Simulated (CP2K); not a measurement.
# BLYP-D3(BJ)/DZVP-MOLOPT-SR-GTH (core potential) run of CH4O2 (SMILES OCO)

What is the vertical singlet–triplet gap of CH4O2 at BLYP-D3(BJ)/DZVP-MOLOPT-SR-GTH (core potential)? 

The results are computed with CP2K 2026.2.

3 further runs of the same task are left out: 1 that didn't finish, 2 set aside as unsound or not needed.

## (1) Starting point

The species is CH4O2 (7 atoms), meant as a singlet with charge 0. SMILES: `OCO`. The coordinates come from a PBE0-D4/def2-TZVP relaxation. This is a higher conformer, about 15 kJ/mol above the lowest found by a separate search.

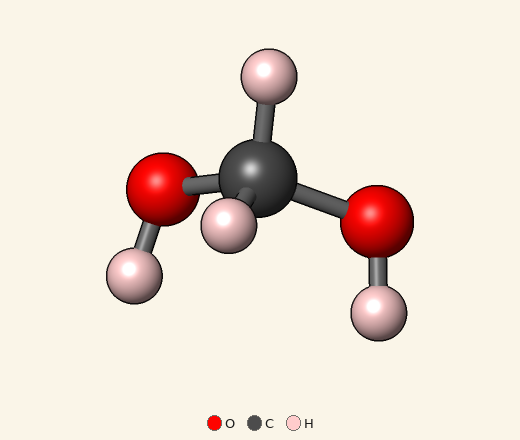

Viewed from a chosen angle; oxygen red, carbon dark grey, hydrogen pink.

## (2) A single-point energy at BLYP-D3(BJ)/DZVP-MOLOPT-SR-GTH (core potential)

File molecule.xyz:

```xyz
7

O     -1.179670    -0.442480    -0.114040
C     -0.056830     0.262760     0.326010
O      1.123360    -0.484850     0.321120
H     -1.170080    -0.494150    -1.073060
H      0.069750     1.188620    -0.253590
H     -0.249370     0.512030     1.369080
H      1.462850    -0.541920    -0.575520
```

File molecule.inp:

```
&GLOBAL
 PROJECT_NAME molecule
 RUN_TYPE ENERGY
 PRINT_LEVEL MEDIUM
&END GLOBAL

&FORCE_EVAL
 METHOD Quickstep
 &DFT
  BASIS_SET_FILE_NAME BASIS_MOLOPT
  POTENTIAL_FILE_NAME GTH_POTENTIALS
  CHARGE 0
  MULTIPLICITY 1
  &QS
   METHOD GPW
   EPS_DEFAULT 1.0E-10
  &END QS
  &MGRID
   CUTOFF 400
   REL_CUTOFF 50
   NGRIDS 4
  &END MGRID
  &POISSON
   PERIODIC NONE
   POISSON_SOLVER MULTIPOLE
  &END POISSON
  &SCF
   SCF_GUESS ATOMIC
   EPS_SCF 1.0E-06
   MAX_SCF 30
   &OT ON
    MINIMIZER CG
    PRECONDITIONER FULL_ALL
   &END OT
   &OUTER_SCF
    EPS_SCF 1.0E-06
    MAX_SCF 5
   &END OUTER_SCF
  &END SCF
  &XC
   &XC_FUNCTIONAL BLYP
   &END XC_FUNCTIONAL
   &VDW_POTENTIAL
    POTENTIAL_TYPE PAIR_POTENTIAL
    &PAIR_POTENTIAL
     TYPE DFTD3(BJ)
     PARAMETER_FILE_NAME dftd3.dat
     REFERENCE_FUNCTIONAL BLYP
     R_CUTOFF 15
    &END PAIR_POTENTIAL
   &END VDW_POTENTIAL
  &END XC
  &PRINT
   &MOMENTS
    PERIODIC F
    REFERENCE COM
    MAX_MOMENT 1
   &END MOMENTS
   &MO_CUBES
    NLUMO 3
    NHOMO -1
    WRITE_CUBE F
   &END MO_CUBES
   &HIRSHFELD OFF
   &END HIRSHFELD
  &END PRINT
 &END DFT
 &SUBSYS
  &CELL
   ABC [angstrom] 9.6 8.7 9.4
   PERIODIC NONE
  &END CELL
  &TOPOLOGY
   COORD_FILE_NAME molecule.xyz
   COORD_FILE_FORMAT XYZ
   &CENTER_COORDINATES
   &END CENTER_COORDINATES
  &END TOPOLOGY
  &KIND O
   BASIS_SET DZVP-MOLOPT-SR-GTH-q6
   POTENTIAL GTH-BLYP-q6
  &END KIND
  &KIND C
   BASIS_SET DZVP-MOLOPT-SR-GTH-q4
   POTENTIAL GTH-BLYP-q4
  &END KIND
  &KIND H
   BASIS_SET DZVP-MOLOPT-SR-GTH-q1
   POTENTIAL GTH-BLYP-q1
  &END KIND
 &END SUBSYS
&END FORCE_EVAL
```

Command:

```
$ OMP_NUM_THREADS=1 cp2k.psmp -i molecule.inp > molecule.out 2>&1
```

Log, shortened:

```text
CP2K| version string:                                       CP2K version 2026.2
[...]
 GLOBAL| Method name                                                        CP2K
[...]
 GLOBAL| Run type                                                         ENERGY
[...]
 DFT| Spin restricted Kohn-Sham (RKS) calculation                            RKS
 DFT| Multiplicity                                                             1
[...]
 DFT| Charge                                                                   0
[...]
 FUNCTIONAL| BECKE88:
 FUNCTIONAL| LYP:
[...]
 QS| Method:                                                                 GPW
[...]
 QS| Density cutoff [a.u.]:                                                200.0
[...]
 QS| Relative density cutoff [a.u.]:                                        25.0
[...]
                             - Atoms:                                          7
[...]
                             - Spherical basis functions:                     59
[...]
 Number of electrons:                                                         20
[...]
     1 OT CG       0.15E+00    0.6     0.20468831       -37.7674011745 -3.78E+01
[...]
    24 OT CG       0.90E-01    0.7     0.00000061       -40.0639834634 -3.06E-11
  *** SCF run converged in    24 steps ***
[...]
  Overlap energy of the core charge distribution:               0.00000060327164
  Self energy of the core charge distribution:               -102.43222148631209
  Core Hamiltonian energy:                                     30.24566935981958
  Hartree energy:                                              42.32188382445089
  Exchange-correlation energy:                                -10.19363270415391
  Dispersion energy:                                           -0.00568306048129
  Total energy:                                               -40.06398346340520
[...]
                     Mulliken Population Analysis
 #  Atom  Element  Kind  Atomic population                           Net charge
       1     O        1          6.210117                             -0.210117
       2     C        2          3.996441                              0.003559
       3     O        1          6.210974                             -0.210974
       4     H        3          0.868058                              0.131942
       5     H        3          0.929242                              0.070758
       6     H        3          0.917348                              0.082652
       7     H        3          0.867822                              0.132178
 # Total charge                             20.000000                  0.000000
[...]
  Dipole moment [Debye]
    X=  0.4577177E+00 Y=  0.1143238E+01 Z= -0.2294623E+01  Total=      2.6041876
[...]
 HOMO - LUMO gap [eV] :    8.663678
 ENERGY| Total FORCE_EVAL ( QS ) energy [hartree]            -40.063983463405201
[...]
```

Run time: 25 s. Hardware: 1 thread of Arm Neoverse V2, shared host; peak memory 0.69 GiB.

## (3) The triplet at the same level

File molecule.inp:

```
&FORCE_EVAL
    METHOD QS
    &DFT
        BASIS_SET_FILE_NAME BASIS_MOLOPT
        POTENTIAL_FILE_NAME GTH_POTENTIALS
        CHARGE 0
        MULTIPLICITY 3
        UKS T
        # Quickstep
        &QS
            METHOD GPW
            EPS_DEFAULT 1.0E-10
        &END QS
        &MGRID
            CUTOFF 400
            REL_CUTOFF 50
            NGRIDS 4
        &END MGRID
        &POISSON
            PERIODIC NONE
            POISSON_SOLVER MULTIPOLE
        &END POISSON
        &SCF
            SCF_GUESS ATOMIC
            EPS_SCF 1.0E-06
            MAX_SCF 50
            &OT ON
                MINIMIZER DIIS
                PRECONDITIONER FULL_SINGLE_INVERSE
            &END OT
            &OUTER_SCF
                EPS_SCF 1.0E-06
                MAX_SCF 5
            &END OUTER_SCF
        &END SCF
        # exchange and correlation
        &XC
            &XC_FUNCTIONAL BLYP
            &END XC_FUNCTIONAL
            &VDW_POTENTIAL
                POTENTIAL_TYPE PAIR_POTENTIAL
                &PAIR_POTENTIAL
                    TYPE DFTD3(BJ)
                    PARAMETER_FILE_NAME dftd3.dat
                    REFERENCE_FUNCTIONAL BLYP
                    R_CUTOFF 15
                &END PAIR_POTENTIAL
            &END VDW_POTENTIAL
        &END XC
        # extra output
        &PRINT
            &MOMENTS
                PERIODIC F
                REFERENCE COM
                MAX_MOMENT 1
            &END MOMENTS
            &MO_CUBES
                NLUMO 1
                NHOMO -1
                WRITE_CUBE F
            &END MO_CUBES
            &HIRSHFELD OFF
            &END HIRSHFELD
        &END PRINT
    &END DFT
    &SUBSYS
        # vacuum box
        &CELL
            ABC [angstrom] 9.6 8.7 9.4
            PERIODIC NONE
        &END CELL
        &COORD
            O     -1.179670    -0.442480    -0.114040
            C     -0.056830     0.262760     0.326010
            O      1.123360    -0.484850     0.321120
            H     -1.170080    -0.494150    -1.073060
            H      0.069750     1.188620    -0.253590
            H     -0.249370     0.512030     1.369080
            H      1.462850    -0.541920    -0.575520
        &END COORD
        &TOPOLOGY
            &CENTER_COORDINATES
            &END CENTER_COORDINATES
        &END TOPOLOGY
        &KIND O
            BASIS_SET DZVP-MOLOPT-SR-GTH-q6
            POTENTIAL GTH-BLYP-q6
        &END KIND
        &KIND C
            BASIS_SET DZVP-MOLOPT-SR-GTH-q4
            POTENTIAL GTH-BLYP-q4
        &END KIND
        &KIND H
            BASIS_SET DZVP-MOLOPT-SR-GTH-q1
            POTENTIAL GTH-BLYP-q1
        &END KIND
    &END SUBSYS
&END FORCE_EVAL

&GLOBAL
    PROJECT molecule
    RUN_TYPE ENERGY
    PRINT_LEVEL MEDIUM
&END GLOBAL
```

Command:

```
$ OMP_NUM_THREADS=1 cp2k.psmp -i molecule.inp -o molecule.out
```

Log, shortened:

```text
CP2K| version string:                                       CP2K version 2026.2
[...]
 GLOBAL| Method name                                                        CP2K
[...]
 GLOBAL| Run type                                                         ENERGY
[...]
 DFT| Spin unrestricted (spin-polarized) Kohn-Sham calculation               UKS
 DFT| Multiplicity                                                             3
[...]
 DFT| Charge                                                                   0
[...]
 FUNCTIONAL| BECKE88:
 FUNCTIONAL| LYP:
[...]
 QS| Method:                                                                 GPW
[...]
 QS| Density cutoff [a.u.]:                                                200.0
[...]
 QS| Relative density cutoff [a.u.]:                                        25.0
[...]
                             - Atoms:                                          7
[...]
                             - Spherical basis functions:                     59
[...]
 Number of electrons:                                                         11
[...]
     1 OT DIIS     0.80E-01    1.1     0.08491232       -38.0526558483 -3.81E+01
[...]
    40 OT DIIS     0.80E-01    1.2     0.00000096       -39.7408928605 -1.93E-09
  *** SCF run converged in    40 steps ***
[...]
  Overlap energy of the core charge distribution:               0.00000060327164
  Self energy of the core charge distribution:               -102.43222148631209
  Core Hamiltonian energy:                                     30.38437271510444
  Hartree energy:                                              42.41180521172373
  Exchange-correlation energy:                                -10.09916684381948
  Dispersion energy:                                           -0.00568306048129
  Total energy:                                               -39.74089286051306
[...]
  Dipole moment [Debye]
    X= -0.1383999E+00 Y=  0.7209734E+00 Z=  0.8525885E+00  Total=      1.1251063
[...]
 HOMO - LUMO gap [eV] :    0.127535
 ENERGY| Total FORCE_EVAL ( QS ) energy [hartree]            -39.740892860513057
[...]
```

Run time: 1.9 min. Hardware: 1 thread of Arm Neoverse V2, shared host; peak memory 0.88 GiB.

## (4) Summary of results

Level: BLYP-D3(BJ)/DZVP-MOLOPT-SR-GTH (core potential).

| quantity | value |
| --- | --- |
| singlet: total energy | -40.06398 Eh |
| singlet: dipole moment | 2.60 D |
| singlet: HOMO energy | -6.66 eV |
| singlet: LUMO energy | 2.00 eV |
| singlet: HOMO–LUMO gap | 8.66 eV |
| singlet: dispersion energy | -14.92 kJ/mol |
| triplet: total energy | -39.74089 Eh |
| triplet: dipole moment | 1.13 D |
| triplet: dispersion energy | -14.92 kJ/mol |
| triplet: ⟨S²⟩ | 2.005 |
| vertical energy of the triplet above the singlet | 8.792 eV |

What this shows: At this shape the triplet lies 8.79 eV (848 kJ/mol) above the singlet.
